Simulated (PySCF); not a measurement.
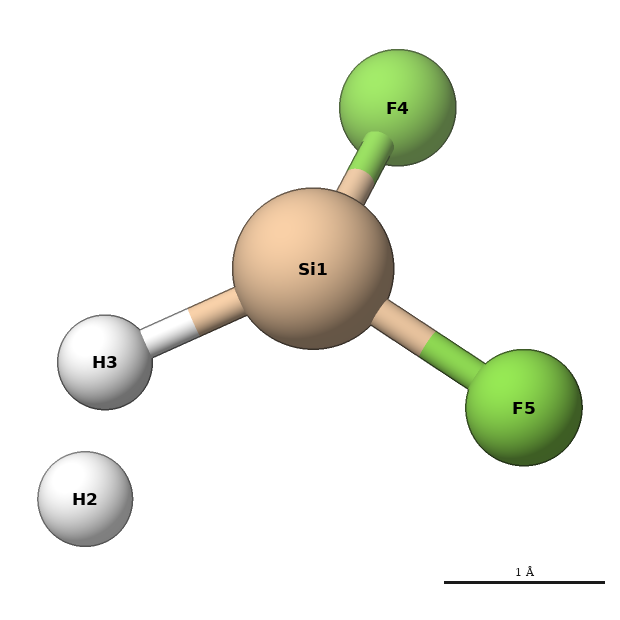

The picture comes from a calculation with PySCF.

Atoms carry their numbers in the input. Geometry: start.

Estimate the angles H3–Si1–F4, F4–Si1–F5.

```
    angle  degrees
H3–Si1–F4    122.3
F4–Si1–F5     98.3
```

Time and hardware: the PBE0-D4/def2-SVP run behind this (5 atoms in its input) needed 14 s on 4 threads of Arm Neoverse V1. The host was shared with other jobs, which can slow a run.
